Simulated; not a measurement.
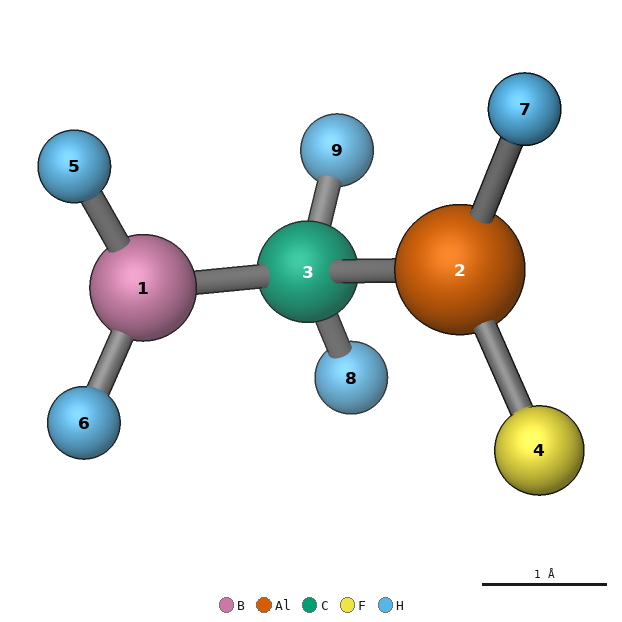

Numbered structure. The computed structure is the end point of a PBE-D4/def2-SVP optimisation. No frequency run is at hand to confirm it as a minimum.

Estimate the angles C3–B1–H5, C3–B1–H6, C3–Al2–F4, C3–Al2–H7, F4–Al2–H7, B1–C3–Al2, B1–C3–H8, B1–C3–H9, Al2–C3–H8, Al2–C3–H9.

```csv
angle,degrees
C3–B1–H5,120.5
C3–B1–H6,120.8
C3–Al2–F4,117.6
C3–Al2–H7,125.2
F4–Al2–H7,116.9
B1–C3–Al2,100.4
B1–C3–H8,118.0
B1–C3–H9,117.1
Al2–C3–H8,103.4
Al2–C3–H9,100.1
```

A run of the calculation behind this (9 atoms in its input) took 37 s of wall time on 2 threads of Arm Neoverse V2. The host was shared with other jobs. The program was a development build.
